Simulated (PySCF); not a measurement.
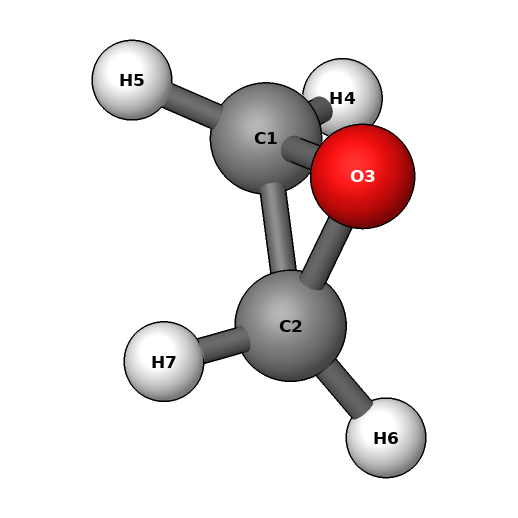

The questions are on isotropic NMR shieldings of the C atoms. Geometry: a frame of a GFN2-xTB molecular-dynamics simulation, not a minimum. Properties computed with GIAO PBE0/pcSseg-1 NMR shielding, non-relativistic, gas phase (PySCF 2.14.0).

Give the isotropic NMR shieldings of the C atoms atom by atom.

| atom | σ (ppm) |
| --- | --- |
| C1 | 149.0 |
| C2 | 137.2 |

The PBE0/pcSseg-1 NMR shielding run behind this (7 atoms in its input) took 9.1 s (wall time) on one thread (processor not recorded).
